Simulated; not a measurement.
# Sn3As2: one candidate of a structure search, part 3 of 3

The task: take a trial cell of Sn3As2 to zero force and stress.

DFT PBE, scalar-relativistic, plane waves, PAW.

## 4. Full relaxation

The end of the coarse run is made exact in the group found at a tolerance of 0.06 Å and reduced to its primitive cell.

Input file input.yaml:

```yaml
crystal:
  lattice:
    - [2.0046279123, 1.1573724648, 11.1535480789]
    - [-2.0046279123, 1.1573724648, 11.1535480789]
    - [0.0, -2.3147449295, 11.1535480789]
  atoms:
    - { symbol: Sn, position: [0.7082978737, 0.7082978737, 0.7082978737] }
    - { symbol: Sn, position: [0.2917021263, 0.2917021263, 0.2917021263] }
    - { symbol: Sn, position: [0.5, 0.5, 0.5] }
    - { symbol: As, position: [0.5839304588, 0.5839304588, 0.5839304588] }
    - { symbol: As, position: [0.4160695412, 0.4160695412, 0.4160695412] }
basis:
  ecutwfc: 420
kpoints:
  mp_grid: { grid: [12, 12, 12] }
hamiltonian:
  xc: pbe
scf:
  occupations: { method: gaussian, width: 0.1 }
output:
  forces: true
  stress: true
  eigenvalues: true
  write_density: true
  write_potential: true
  elf: true
  volumetric_format: npy
relax:
  adjacent_minimum: "off"
  f_tol: 0.01
  max_steps: 80
  cell: { stress_tol: 0.05 }
```

Started as:

```
$ dft run input.yaml --threads 1 --pin off --max-ram 2560MiB --backend cpu --events-out ev --progress --plain --runs-dir out
```

The program printed:

```text
Warning: RAYON_NUM_THREADS=1 ignored (pool sized by the plan → 1); use --threads N
basis.fft_grid_basis auto: the FFT boxes are laid along the combinations [[1, -1, 0], [0, 1, 0], [0, -1, 1]] of the cell's own vectors, 4.009, 11.391 and 4.009 Å long. The dense box has 27×80×27 points. Along the cell's own vectors, as sized, it would have 80×80×80, 8.78 times as many. Of the 12 symmetry operations that the crystal satisfies within crystal.symmetry.tolerance (time reversal apart; of a slab, those that keep its plane) the dense box along the cell's own vectors carries 12, and the one as laid loses 8 of those. basis.fft_grid_basis: typed keeps the cell's own vectors: state it where this run's energies or levels are differenced outside the engine with another run's, or held beside a run that keeps those vectors. Those combinations have planes normal to reciprocal vector 3, as the cell's own vectors have. Each planar average written beside output.write_density, output.write_potential has a row for each plane of the box: 27. The volumetric files lie along those combinations, not along the cell's own vectors: a cube or XSF file states them, and fields.json those of NumPy files.
[... 9 set-up lines as earlier in the session ...]
Crystal: 5 atoms, lattice volume = 155.264 Å³
Basis set: ecut = 420 eV, 3025 PW (Γ), FFT grids on a1−a2, a2, −a2+a3, exchange–correlation on 54×160×54 points (8 copies of the dense FFT grid, shifted against one another)
Bands: 44, of which v1, the nominal top of the filled ones, is band 36 counted from 1 (35 counted from 0)
[... 1 set-up line as earlier in the session ...]
Space group: R-3m (ITA 166), of the structure as read, at distance tolerance 5.4e-5 Å
k-points: 189 of 1728
[... 8 set-up lines as earlier in the session ...]
SCF iter   1: F=—  HF=-27784.289957 eV  |F-HF|=—  |Δ(HF+E_count)|=         —  Δρ=2.01e-3  dr2=2.99e-2  ethr=1.77e-3  ⟨swp⟩=7.1  Hψ=33491  notcnv=0  defer=6
preconditioner: auto → LDOS  [metal: Δε(μ)=0.017 eV  Ē_g=17.364 eV  σ=0.100 eV  W_gap=0.10  n_scr=44 (ndim 8)  ℏωp=21.5 eV  f_vac=0.026  D(μ)=2.55/eV (n_scr^D=6)  β→1.0]
SCF iter   2: F=—  HF=-27784.284421 eV  |F-HF|=—  |Δ(HF+E_count)|=   5.54e-3  Δρ=1.56e-3  dr2=5.14e-3  ethr=4.15e-5  ⟨swp⟩=2.0  Hψ=14189  notcnv=0  defer=128
SCF iter   3: F=—  HF=-27784.282762 eV  |F-HF|=—  |Δ(HF+E_count)|=   1.66e-3  Δρ=6.78e-4  dr2=1.59e-3  ethr=7.14e-6  ⟨swp⟩=2.0  Hψ=14757  notcnv=0  defer=128
SCF iter   4: F=—  HF=-27784.282348 eV  |F-HF|=—  |Δ(HF+E_count)|=   4.14e-4  Δρ=2.94e-4  dr2=3.06e-4  ethr=2.21e-6  ⟨swp⟩=2.0  Hψ=9768  notcnv=0  defer=128
SCF iter   5: F=—  HF=-27784.282262 eV  |F-HF|=—  |Δ(HF+E_count)|=   8.61e-5  Δρ=7.48e-5  dr2=1.80e-5  ethr=4.25e-7  ⟨swp⟩=2.0  Hψ=11883  notcnv=0  defer=128
SCF iter   6: F=—  HF=-27784.282263 eV  |F-HF|=—  |Δ(HF+E_count)|=   5.26e-7  Δρ=1.13e-5  dr2=3.30e-7  ethr=2.49e-8  ⟨swp⟩=2.0  Hψ=11911  notcnv=0  defer=128
SCF iter   7: F=-27784.282263 eV  HF=-27784.282263 eV  |F-HF|=1.76e-8  |Δ(HF+E_count)|=   4.56e-8  Δρ=2.80e-6  dr2=2.19e-8  ethr=1.39e-10  ⟨swp⟩=14.5  Hψ=63938  notcnv=0
SCF 1 converged in 7 iterations: F = -27784.282263 eV  dr2 = 2.19e-8
relax step   1: F+E_penalty+E_count = -27784.28226266 eV  Δ(F+E_penalty+E_count) = +0.000e0 eV  max|allowed force component| = 1.807e-2 eV/Å  Δτ_max = 0.0000 Å  P = +0.063 GPa  Ω = 155.264 Å³  (7 SCF iters, dr2 threshold 1.00e-7 eV, accepted)
Crystal: 5 atoms, lattice volume = 155.223 Å³
Basis set: ecut = 420 eV, 3073 PW (Γ), FFT grids on a1−a2, a2, −a2+a3, exchange–correlation on 54×160×54 points (8 copies of the dense FFT grid, shifted against one another)
[... 2 set-up lines as earlier in the session ...]
iter 1 solved again at ethr=2.87e-6 eV; its pass at ethr=3.10e-3 eV (dr2=2.07e-3 eV) is discarded
SCF iter   1: F=—  HF=-27784.282781 eV  |F-HF|=—  |Δ(HF+E_count)|=         —  Δρ=5.91e-4  dr2=2.16e-3  ethr=2.87e-6  ⟨swp⟩=2.4  Hψ=43571  notcnv=0
preconditioner: auto → LDOS  [metal: Δε(μ)=0.009 eV  Ē_g=17.368 eV  σ=0.100 eV  W_gap=0.05  n_scr=44 (ndim 8)  ℏωp=21.5 eV  f_vac=0.022  D(μ)=2.59/eV (n_scr^D=6)  β→1.0]
SCF iter   2: F=—  HF=-27784.282504 eV  |F-HF|=—  |Δ(HF+E_count)|=   2.78e-4  Δρ=3.34e-4  dr2=2.87e-4  ethr=2.87e-6  ⟨swp⟩=3.0  Hψ=15411  notcnv=0
SCF iter   3: F=—  HF=-27784.282444 eV  |F-HF|=—  |Δ(HF+E_count)|=   5.95e-5  Δρ=1.09e-4  dr2=6.50e-5  ethr=3.99e-7  ⟨swp⟩=2.0  Hψ=15126  notcnv=0
SCF iter   4: F=—  HF=-27784.282431 eV  |F-HF|=—  |Δ(HF+E_count)|=   1.32e-5  Δρ=3.05e-5  dr2=5.97e-6  ethr=9.03e-8  ⟨swp⟩=2.0  Hψ=11608  notcnv=0
SCF iter   5: F=-27784.282430 eV  HF=-27784.282430 eV  |F-HF|=1.29e-7  |Δ(HF+E_count)|=   8.72e-7  Δρ=7.03e-6  dr2=1.85e-7  ethr=5.59e-10  ⟨swp⟩=10.1  Hψ=62739  notcnv=0
SCF 2 converged in 5 iterations: F = -27784.282430 eV  dr2 = 1.85e-7
relax step   2: F+E_penalty+E_count = -27784.28243015 eV  Δ(F+E_penalty+E_count) = -1.675e-4 eV  max|allowed force component| = 8.039e-2 eV/Å  Δτ_max = 0.0147 Å  P = -0.060 GPa  Ω = 155.223 Å³  energy of the carried Pulay correction = +6.900e-6 eV  (5 SCF iters, dr2 threshold 4.03e-7 eV, accepted)
Crystal: 5 atoms, lattice volume = 155.021 Å³
Basis set: ecut = 420 eV, 3037 PW (Γ), FFT grids on a1−a2, a2, −a2+a3, exchange–correlation on 54×160×54 points (8 copies of the dense FFT grid, shifted against one another)
iter 1 solved again at ethr=8.85e-7 eV; its pass at ethr=3.10e-3 eV (dr2=6.37e-4 eV) is discarded
SCF iter   1: F=—  HF=-27784.283507 eV  |F-HF|=—  |Δ(HF+E_count)|=         —  Δρ=5.94e-4  dr2=6.46e-4  ethr=8.85e-7  ⟨swp⟩=2.4  Hψ=39031  notcnv=0
preconditioner: auto → LDOS  [metal: Δε(μ)=0.004 eV  Ē_g=17.377 eV  σ=0.100 eV  W_gap=0.02  n_scr=44 (ndim 8)  ℏωp=21.5 eV  f_vac=0.022  D(μ)=2.58/eV (n_scr^D=6)  β→1.0]
SCF iter   2: F=—  HF=-27784.283411 eV  |F-HF|=—  |Δ(HF+E_count)|=   9.53e-5  Δρ=1.82e-4  dr2=5.83e-5  ethr=8.85e-7  ⟨swp⟩=2.2  Hψ=15118  notcnv=0
SCF iter   3: F=—  HF=-27784.283404 eV  |F-HF|=—  |Δ(HF+E_count)|=   7.84e-6  Δρ=6.60e-5  dr2=1.90e-5  ethr=8.09e-8  ⟨swp⟩=2.0  Hψ=15124  notcnv=0
SCF iter   4: F=—  HF=-27784.283399 eV  |F-HF|=—  |Δ(HF+E_count)|=   4.20e-6  Δρ=1.90e-5  dr2=1.05e-6  ethr=2.64e-8  ⟨swp⟩=2.0  Hψ=12161  notcnv=0
SCF iter   5: F=-27784.283399 eV  HF=-27784.283399 eV  |F-HF|=4.94e-8  |Δ(HF+E_count)|=   1.52e-7  Δρ=5.12e-6  dr2=7.55e-8  ethr=5.61e-10  ⟨swp⟩=11.3  Hψ=63976  notcnv=0
SCF 3 converged in 5 iterations: F = -27784.283399 eV  dr2 = 7.55e-8
relax step   3: F+E_penalty+E_count = -27784.28339917 eV  Δ(F+E_penalty+E_count) = -9.690e-4 eV  max|allowed force component| = 1.796e-2 eV/Å  Δτ_max = 0.0164 Å  P = +0.054 GPa  Ω = 155.021 Å³  energy of the carried Pulay correction = +4.077e-5 eV  (5 SCF iters, dr2 threshold 4.04e-7 eV, accepted)
Crystal: 5 atoms, lattice volume = 155.356 Å³
Basis set: ecut = 420 eV, 3061 PW (Γ), FFT grids on a1−a2, a2, −a2+a3, exchange–correlation on 54×160×54 points (8 copies of the dense FFT grid, shifted against one another)
iter 1 solved again at ethr=1.43e-7 eV; its pass at ethr=3.10e-3 eV (dr2=1.03e-4 eV) is discarded
SCF iter   1: F=—  HF=-27784.283448 eV  |F-HF|=—  |Δ(HF+E_count)|=         —  Δρ=2.28e-4  dr2=1.01e-4  ethr=1.43e-7  ⟨swp⟩=3.0  Hψ=39202  notcnv=0
preconditioner: auto → LDOS  [metal: Δε(μ)=0.013 eV  Ē_g=17.371 eV  σ=0.100 eV  W_gap=0.08  n_scr=44 (ndim 8)  ℏωp=21.5 eV  f_vac=0.022  D(μ)=2.58/eV (n_scr^D=6)  β→1.0]
SCF iter   2: F=—  HF=-27784.283440 eV  |F-HF|=—  |Δ(HF+E_count)|=   7.74e-6  Δρ=4.99e-5  dr2=7.56e-6  ethr=1.40e-7  ⟨swp⟩=2.1  Hψ=9931  notcnv=0
SCF iter   3: F=—  HF=-27784.283445 eV  |F-HF|=—  |Δ(HF+E_count)|=   4.67e-6  Δρ=1.31e-5  dr2=5.82e-7  ethr=1.05e-8  ⟨swp⟩=2.3  Hψ=12895  notcnv=0
SCF iter   4: F=—  HF=-27784.283445 eV  |F-HF|=—  |Δ(HF+E_count)|=   1.12e-7  Δρ=4.22e-6  dr2=2.85e-8  ethr=8.08e-10  ⟨swp⟩=2.0  Hψ=15120  notcnv=0
SCF iter   5: F=-27784.283445 eV  HF=-27784.283445 eV  |F-HF|=1.20e-9  |Δ(HF+E_count)|=   1.38e-9  Δρ=1.04e-6  dr2=3.04e-9  ethr=2.80e-11  ⟨swp⟩=9.4  Hψ=50416  notcnv=0
SCF 4 converged in 5 iterations: F = -27784.283445 eV  dr2 = 3.04e-9
relax step   4: F+E_penalty+E_count = -27784.28344464 eV  Δ(F+E_penalty+E_count) = -4.546e-5 eV  max|allowed force component| = 4.680e-3 eV/Å  Δτ_max = 0.0051 Å  P = +0.004 GPa  Ω = 155.356 Å³  energy of the carried Pulay correction = -1.547e-5 eV  (5 SCF iters, dr2 threshold 2.01e-8 eV, accepted)
Initial wavefunctions: pseudopotential atomic-orbital guess (no wavefunctions were taken with the density)
iter 1 solved again at ethr=5.18e-7 eV; its pass at ethr=3.10e-3 eV (dr2=3.73e-4 eV) is discarded
SCF iter   1: F=—  HF=-27784.283456 eV  |F-HF|=—  |Δ(HF+E_count)|=         —  Δρ=6.05e-6  dr2=1.00e-8  ethr=5.18e-7  ⟨swp⟩=3.0  Hψ=51270  notcnv=0
eigensolver tolerance schedule: the retry pair's looser diagonalisation over-reported the residual by 37157.83 of it (diagonalisation noise at an unbounded share of the residual, at the tolerance the schedule requests for it); recorded, not acted on — ethr = c·dr2/N_el stays at c = 1.0e-1
preconditioner: auto → LDOS  [metal: Δε(μ)=0.013 eV  Ē_g=17.370 eV  σ=0.100 eV  W_gap=0.07  n_scr=44 (ndim 8)  ℏωp=21.5 eV  f_vac=0.022  D(μ)=2.58/eV (n_scr^D=6)  β→1.0]
SCF iter   2: F=—  HF=-27784.283465 eV  |F-HF|=—  |Δ(HF+E_count)|=   8.74e-6  Δρ=1.72e-6  dr2=3.75e-9  ethr=1.40e-11  ⟨swp⟩=4.0  Hψ=20942  notcnv=0
SCF iter   3: F=—  HF=-27784.283465 eV  |F-HF|=—  |Δ(HF+E_count)|=   2.16e-9  Δρ=5.44e-7  dr2=6.87e-10  ethr=5.21e-12  ⟨swp⟩=2.0  Hψ=13217  notcnv=0
SCF iter   4: F=—  HF=-27784.283465 eV  |F-HF|=—  |Δ(HF+E_count)|=  5.68e-10  Δρ=1.84e-7  dr2=6.19e-11  ethr=1.00e-12  ⟨swp⟩=2.0  Hψ=12315  notcnv=0
SCF iter   5: F=-27784.283465 eV  HF=-27784.283465 eV  |F-HF|=1.46e-11  |Δ(HF+E_count)|=  7.28e-12  Δρ=6.17e-8  dr2=8.60e-12  ethr=1.00e-12  ⟨swp⟩=8.2  Hψ=43073  notcnv=0
SCF 5 converged in 5 iterations: F = -27784.283465 eV  dr2 = 8.60e-12
relax step   5: F+E_penalty+E_count = -27784.28346478 eV  Δ(F+E_penalty+E_count) = -2.014e-5 eV  max|allowed force component| = 4.651e-3 eV/Å  Δτ_max = 0.0000 Å  P = +0.004 GPa  Ω = 155.356 Å³  stress off target by 4.97e-3 GPa  SCF on the basis re-selected at this cell (its energy is not comparable with the rows above)  (5 SCF iters)
basis re-selected at this cell: Δ(F+E_penalty+E_count) = -2.014e-5 eV, ΔP = -0.000 GPa vs the last step (what re-selecting the basis moved, of the pressure what is left beyond the Pulay correction that the steps carried, after the strain that the cell walked since its last selection, with what the two solves' SCF thresholds leave and, on support functions, any second-order correction that the steps lacked; it is no measure of the basis error at this ecutwfc). This SCF's stress stands 4.97e-3 GPa from its target on what of the cell is left free (relax.cell.stress_tol is 5.00e-2 GPa) and its largest allowed force component is 4.65e-3 eV/Å (relax.f_tol is 1.00e-2 eV/Å): within both
SCF converged after 5 iterations
Free energy (F): -27784.283465 eV
Harris-Foulkes:  -27784.283465 eV  (|F-HF|=1.46e-11)
Internal energy: -27784.270567 eV  (E = F + TS)
E sigma→0 (E₀):  -27784.277016 eV
Entropy (-TS):   -0.012898 eV (-2.580 meV/atom)
Fermi energy:    7.412280 eV
--- Per-component energies (eV) ---
  E_band       = -910.403558
  E_kinetic    = 761.421577
  E_local      = -7533.664826  (includes V_loc(G=0)·N_el)
  E_nonlocal   = -1438.942162
  E_hartree    = 4170.764050
  E_xc         = -1304.090684
  E_vxc        = -443.485017  (∫ρ·V_xc dr)
  E_paw        = -16076.578410  (= ΣΔE_a)
  E_vpaw       = -597.261026  (= ΣTr[D̂ρ^β])
  E_aug_tail   = 0.000014  (compensation charges beyond the density's cutoff)
  E_ewald      = -6363.180126
  E_smearing   = -0.012898  (= −TS)
  E_closure    = 0.000000  (closes the sum)
  Σ components = -27784.283465   (vs F -27784.283465, Δ=0.00e0)
--- Forces (eV/Å), atoms counted from 1 ---
  atom   1  Sn    -0.00000000    -0.00000000    -0.00465087
  atom   2  Sn     0.00000000     0.00000000     0.00465087
  atom   3  Sn     0.00000000     0.00000000     0.00000000
  atom   4  As    -0.00000000    -0.00000000    -0.00212028
  atom   5  As     0.00000000     0.00000000     0.00212028
  max |Σ_I F_I| component: 3.18e-18 eV/Å
--- Stress (GPa, compression-positive) ---
        0.004968      -0.000000      -0.000000
       -0.000000       0.004968      -0.000000
       -0.000000      -0.000000       0.002683
  P = ⅓ Tr σ = 0.0042 GPa (0.042 kbar)
--- Band table (eV; the first three rows and the last of 189) ---
  k-point 0: bands = ["-27.7751", "-27.7749", "-27.7619", "-27.7619", "-27.7619", "-27.7619", "-27.7206", "-27.7206", "-27.7206", "-27.7206", "-14.0798", "-14.0798", "-14.0670", "-14.0354", "-14.0354", "-13.7340", "-13.7340", "-13.7215", "-13.7215", "-13.7057", "-13.7057", "-13.6992", "-13.6907", "-13.6673", "-13.6673", "-4.5872", "-4.3555", "-0.7058", "1.5729", "2.0684", "6.8472", "7.1352", "7.1352", "7.1913", "7.1913", "7.5059", "9.2977", "10.6394", "10.9239", "10.9239", "11.0360", "11.0360", "11.7516", "11.7516"]
  k-point 1: bands = ["-27.7750", "-27.7748", "-27.7620", "-27.7620", "-27.7619", "-27.7619", "-27.7206", "-27.7206", "-27.7205", "-27.7205", "-14.0799", "-14.0782", "-14.0661", "-14.0361", "-14.0356", "-13.7353", "-13.7322", "-13.7231", "-13.7200", "-13.7073", "-13.7058", "-13.6964", "-13.6905", "-13.6679", "-13.6671", "-4.5188", "-4.2896", "-0.6414", "1.5925", "2.1007", "6.0627", "6.4780", "6.9899", "7.0675", "7.5026", "7.7268", "9.7099", "10.3940", "10.6376", "10.8786", "10.9175", "11.0931", "11.5087", "11.9005"]
  k-point 2: bands = ["-27.7749", "-27.7747", "-27.7620", "-27.7620", "-27.7620", "-27.7619", "-27.7205", "-27.7205", "-27.7202", "-27.7202", "-14.0804", "-14.0738", "-14.0634", "-14.0379", "-14.0361", "-13.7392", "-13.7273", "-13.7269", "-13.7168", "-13.7101", "-13.7049", "-13.6904", "-13.6903", "-13.6687", "-13.6665", "-4.3188", "-4.0977", "-0.4557", "1.6343", "2.1407", "5.0883", "5.4288", "6.6499", "6.7677", "7.5582", "7.8367", "9.2890", "9.5082", "10.6251", "10.6256", "10.8953", "11.2030", "12.0253", "12.3701"]
  k-point 188: bands = ["-27.7751", "-27.7749", "-27.7619", "-27.7619", "-27.7619", "-27.7619", "-27.7206", "-27.7206", "-27.7206", "-27.7206", "-14.0798", "-14.0798", "-14.0670", "-14.0354", "-14.0354", "-13.7340", "-13.7340", "-13.7215", "-13.7215", "-13.7057", "-13.7057", "-13.6992", "-13.6907", "-13.6673", "-13.6673", "-4.5387", "-4.4165", "-0.3799", "0.4845", "3.4944", "5.2316", "7.0650", "7.0650", "7.2725", "7.2725", "8.8194", "8.9370", "10.6402", "10.6402", "11.0385", "11.3542", "11.3542", "11.7415", "11.7415"]
--- Relaxed structure (4 steps of the walk, 4 accepted, 1 SCFs on fresh bases) ---
  F+E_penalty+E_count = -27784.28346478 eV   max|allowed force component| = 4.651e-3 eV/Å   (the final SCF, on the basis selected at the relaxed cell)
  cell:  # Å, volume = 155.3564 Å³
    - [1.999783904326438, 1.1545757755007058, 11.214307077519479]
    - [-1.999783904326438, 1.1545757755007058, 11.214307077519479]
    - [2.1365670722766e-33, -2.309151550951138, 11.214307077524655]
  atoms:
    - { symbol: Sn, position: [0.70842031372545, 0.70842031372545, 0.70842031372545] }
    - { symbol: Sn, position: [0.2915796862745501, 0.2915796862745501, 0.29157968627455005] }
    - { symbol: Sn, position: [0.5, 0.5, 0.5] }
    - { symbol: As, position: [0.5838602740809695, 0.5838602740809695, 0.5838602740809695] }
    - { symbol: As, position: [0.4161397259190308, 0.4161397259190308, 0.41613972591903076] }
```

Wall time 3 min (1 thread of Intel Xeon 6975P-C (Granite Rapids), shared host); peak memory 1.1 GiB.

The steps of the relaxation:

```csv
step,E - E(step 1) (eV/cell),largest force component (eV/Å),pressure (GPa),volume (Å³)
1,0.0000,0.0181,0.06,155.26
2,-0.0002,0.0804,-0.06,155.22
3,-0.0011,0.0180,0.05,155.02
4,-0.0012,0.0047,0.00,155.36
5,-0.0012,0.0047,0.00,155.36
```

Step 1 is the start. Step 5 repeats the geometry before it on a plane-wave basis chosen anew for that cell, so its energy need not be comparable with the rows above.

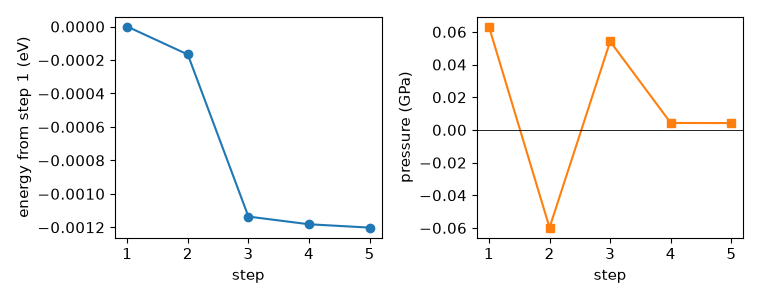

Energy and pressure along the relaxation.

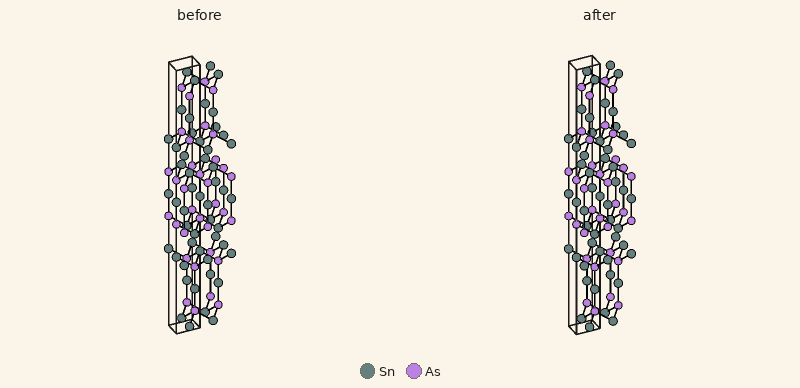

The structure before (left) and after (right) the relaxation, drawn at the same scale.

Lengths and angles in the start's conventional setting:

|  | before | after | change |
| --- | --- | --- | --- |
| a (Å) | 4.009 | 4.000 | -0.2 % |
| b (Å) | 4.009 | 4.000 | -0.2 % |
| c (Å) | 33.461 | 33.643 | +0.5 % |
| volume (Å³/atom) | 31.05 | 31.07 | +0.1 % |
| shortest distance (Å) | 2.693 | 2.691 | -0.1 % |
| space group (0.01 Å) | R-3m | R-3m | same |

Forces and stress were held to the start's 12 operations: a distortion of lower symmetry was not tested.

The maps below are laid out on this run's own conventional cell (a, b, c = 4.000, 4.000, 33.643 Å).

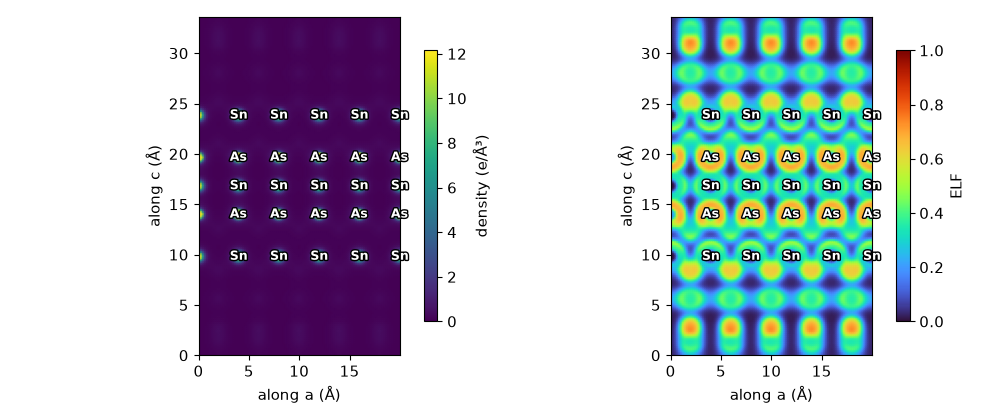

Density (left) and ELF (right) in a lattice plane of the grid's cell (edges 4.00 and 33.64 Å, at 0.000 of the third edge), which holds Sn and As. Only atoms in the plane are labelled; the density scale stops at 12.15 e/Å³. Both are smooth fields of the valence electrons: close to the nuclei they are not physical.

Maxima of ELF outside the ion cores: 0.74 on the As–Sn line, 1.1 Å from As; 0.50 beside Sn, off the lines to its neighbours, 1.4 Å from Sn.

## 5. A run with other settings

Input file input.yaml:

```yaml
crystal:
  lattice:
    - [1.9997839043, 1.1545757755, 11.2143070775]
    - [-1.9997839043, 1.1545757755, 11.2143070775]
    - [0.0, -2.309151551, 11.2143070775]
  atoms:
    - { symbol: Sn, position: [0.7084203137, 0.7084203137, 0.7084203137] }
    - { symbol: Sn, position: [0.2915796863, 0.2915796863, 0.2915796863] }
    - { symbol: Sn, position: [0.5, 0.5, 0.5] }
    - { symbol: As, position: [0.5838602741, 0.5838602741, 0.5838602741] }
    - { symbol: As, position: [0.4161397259, 0.4161397259, 0.4161397259] }
basis:
  ecutwfc: 420
kpoints:
  mp_grids: { grid: [12, 12, 12] }
hamiltonian:
  xc: pbe
scf:
  occupations: { method: gaussian, width: 0.1 }
  max_iter: 50
output:
  forces: true
  eigenvalues: true
  stress: true
```

Started as:

```
$ dft run input.yaml --threads 1 --pin off --max-ram 2560MiB --backend cpu --events-out ev --progress --plain --runs-dir out
```

The program printed:

```text
Error: YAML parse error: error: line 15 column 3: unknown field `mp_grids`, expected one of mp_grid, list, band_path, initial_grid, further_shifts
  --> <input>:15:3
   |
13 |   ecutwfc: 420
14 | kpoints:
15 |   mp_grids: { grid: [12, 12, 12] }
   |   ^ unknown field `mp_grids`, expected one of mp_grid, list, band_path, initial_grid, further_shifts
16 | hamiltonian:
17 |   xc: pbe
   |
```

Wall time 0.02 s (1 thread of Intel Xeon 6975P-C (Granite Rapids), shared host); peak memory 0.027 GiB.

## 6. Why it ended so

The program refused the input before any cycle. The line that matters: «line 15 column 3: unknown field `mp_grids`, expected one of mp_grid, list, band_path, initial_grid, further_shifts»

Look at the input: kpoints.mp_grids.grid is [12, 12, 12]; kpoints.mp_grid.grid is missing. The parser met a name that isn't among its keywords: a slip in spelling.

Remedy: correct the name of the key.

## 7. What came out

This closing draws on all 3 parts. Changes of volume or cell count from the first structure of part 1.

| quantity | value |
| --- | --- |
| symmetry at the end (tolerance 0.05 Å) | space group R-3m (No. 166) |
| conventional cell | a = 4.000 Å, b = 4.000 Å, c = 33.643 Å, α = 90.00°, β = 90.00°, γ = 120.00° |
| volume | 31.07 Å³/atom |
| energy over the elements, grey Sn | +0.13 eV/atom |
| gap on the mesh | none (metal) |

The space group R-3m (No. 166) is kept, and the volume per atom grows by 23.0 % from the first guess. With a positive formation energy it can't be a ground state. No finished test with a distortion of lower symmetry is shown, so the end may be a saddle point.
